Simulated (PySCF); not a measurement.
**C6H6N2Si: density, localisation and related maps**

```yaml
atoms:
  - { symbol: C, position_ang: [-1.3869, -0.2883, -1.0604] }
  - { symbol: C, position_ang: [-0.2691, -1.1716, -0.4965] }
  - { symbol: C, position_ang: [0.0225, -2.2392, -1.4062] }
  - { symbol: N, position_ang: [0.2776, -3.0727, -2.1479] }
  - { symbol: Si, position_ang: [1.3564, -0.1851, -0.1736] }
  - { symbol: C, position_ang: [0.8741, 1.0704, 1.1028] }
  - { symbol: C, position_ang: [0.5444, 1.8862, 1.9378] }
  - { symbol: C, position_ang: [0.1747, 2.8031, 2.8774] }
  - { symbol: N, position_ang: [-0.1421, 3.5739, 3.6688] }
  - { symbol: H, position_ang: [-1.6243, 0.5089, -0.3587] }
  - { symbol: H, position_ang: [-2.2881, -0.8742, -1.2366] }
  - { symbol: H, position_ang: [-1.0839, 0.1602, -2.0045] }
  - { symbol: H, position_ang: [-0.6067, -1.6255, 0.4425] }
  - { symbol: H, position_ang: [2.3811, -1.0606, 0.3922] }
  - { symbol: H, position_ang: [1.7660, 0.5223, -1.3864] }
```

Geometry: GFN2-xTB.

Method: PBE0/def2-SVPD, SCF density, gas phase in PySCF.

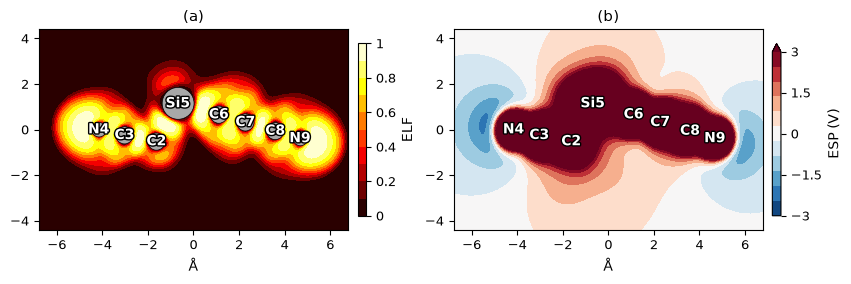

Figure 1. (a) ELF; (b) molecular electrostatic potential on the plane of atoms C2, Si5 and C6. Grey discs cover the atomic cores in the ELF map.

Question: What do the fields say about this system?

Answer: The section cuts through C, N and Si sites. C–N (1.14 Å): the ELF peaks at about 0.85 between the atoms (a short, multiple covalent bond). C–C (1.21 Å): the ELF peaks at about 0.85 between the atoms: a multiple bond. C–Si (1.85 Å): the ELF peaks at about 0.95 between the atoms; a shared electron pair. C–C (1.36 Å): the ELF peaks at about 0.95 between the atoms; localised, covalent bonding. C–Si (1.93 Å): the ELF peaks at about 0.95 between the atoms, as expected for localised, covalent bonding. The ELF also peaks beside N9 and N4, away from the bonds: lone-pair regions. In this plane, outside the dense part of the molecule, the potential is most negative (−2.0 V) near N4.

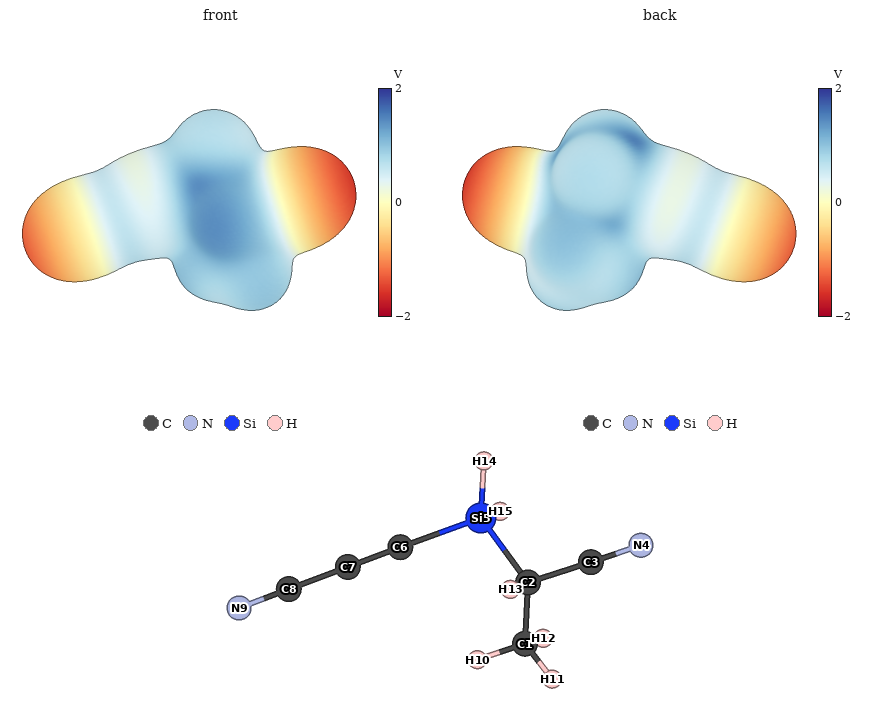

Figure 2. The molecular electrostatic potential painted on the density surface at 0.001 e/bohr³, seen from the front and from behind; red is negative and blue positive. The bare structure is drawn below in the same view.

Question: Describe the electrostatic potential map.

Answer: The most negative region (about −1.5 V) lies over N4, the most positive (about +1.4 V) over Si5 and H13. N4 is a likely acceptor of a hydrogen bond.

Question: What dipole moment does the calculation give?

Answer: Its dipole moment is 0.48 D.

Time and hardware: the TDDFT PBE0/def2-SVPD run behind this (15 atoms in its input) took 1.7 min (wall time) on one thread of Arm Neoverse N1, with a peak memory of 1 GiB. The host was shared with other jobs.
